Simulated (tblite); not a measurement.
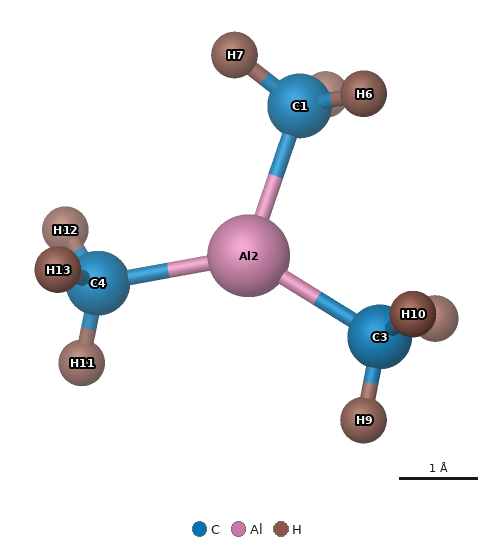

Figure 1. The input geometry (ball-and-stick view, seen at a tilt; atoms are numbered from 1 in the order of the input). Sticks mark near contacts. Bond lengths as drawn: Al–C 1.98 to 2.05 Å and C–H 1.09 to 1.10 Å.

**C$_{3}$H$_{9}$Al (charge +1): frequency calculation**

C$_{3}$H$_{9}$Al, charge +1, multiplicity 2, computed with GFN2-xTB harmonic vibrations, gas phase (tblite 0.8.0).

### Input file
```
{"job": {"kind": "ir", "xc": "GFN2-xTB", "basis": "xTB"}, "charge": 1, "multiplicity": 2}
C     -1.238835     1.350887     0.188109
Al     0.087477    -0.206182     0.062728
C      1.878815     0.680008     0.305164
C     -0.627797    -2.030413    -0.245271
H     -1.292275     1.822366    -0.793432
H     -0.880764     2.061468     0.934195
H     -2.207624     0.937452     0.468220
H      1.967335     1.498687    -0.418249
H      2.686849    -0.040624     0.151406
H      1.941278     1.090576     1.318672
H      0.111415    -2.693637    -0.709923
H     -1.503548    -1.961571    -0.905320
H     -0.950414    -2.488645     0.697976
```

The first line tells a small driver script what to run in tblite; the rest is the geometry in Å.

Hardware: 1 CPU thread, shared host.

Launched with:
```bash
OMP_NUM_THREADS=1 python <driver script> task.json out
```

### Output
```
mode    cm-1     km/mol
  1     -35.3      2.92
  2      16.7      0.81
  3      67.3      1.10
  4      71.3      0.26
  5      79.3      3.25
  6     205.2      0.64
  7     468.4      0.93
  8     486.9      1.01
  9     509.9      0.50
 10     514.3      5.04
 11     521.6      0.68
 12     532.1      5.83
 13     564.2     27.26
 14     620.2    126.40
 15     643.6      4.10
 16    1099.1    149.80
 17    1150.3    181.44
 18    1224.2     16.55
 19    1338.5     22.00
 20    1342.4      6.47
 21    1346.8     14.78
 22    1350.0     14.63
 23    1354.8     10.81
 24    1361.2     11.71
 25    2895.3     15.08
 26    2913.5      8.52
 27    2919.4     74.33
 28    2922.9      6.19
 29    2929.9     11.98
 30    2948.1      5.96
 31    2958.7     73.41
 32    2979.0      6.17
 33    2983.9      4.88
ZPE 259.316  H(298)-E 286.552  G(298)-E 171.197 kJ/mol  S 386.90 J/(mol K)
```

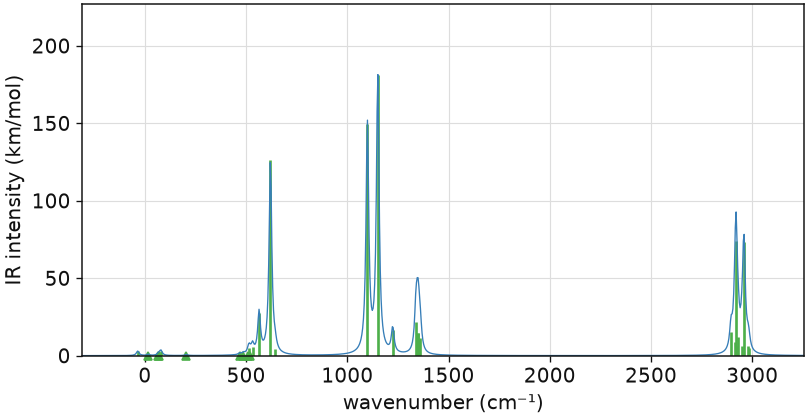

Figure 2. Harmonic infrared spectrum, unscaled: sticks (degenerate modes added up, dark ones marked on the axis) with a Lorentzian envelope of 16 cm⁻¹ full width, scaled to the tallest stick; imaginary modes are drawn at negative wavenumbers. 33 modes from 35i to 2984 cm⁻¹, 1 imaginary beyond 8i (35i cm⁻¹): not a clean minimum; so soft a mode can be a shallow saddle, an incomplete relaxation or noise of the force constants. The strongest line is at 1150 cm⁻¹ (181 km/mol).

### Results in brief

| quantity | value |
| --- | --- |
| outcome | converged |
| total energy | −314.7683 eV |
| zero-point energy | 61.9780 kcal/mol |
| peak memory | 0.42 GiB |

Run time: the GFN2-xTB harmonic vibrations run behind this (13 atoms in its input) needed 0.27 s (wall time) on one thread of Arm Neoverse V2. The machine was shared with other jobs, which can slow a run.
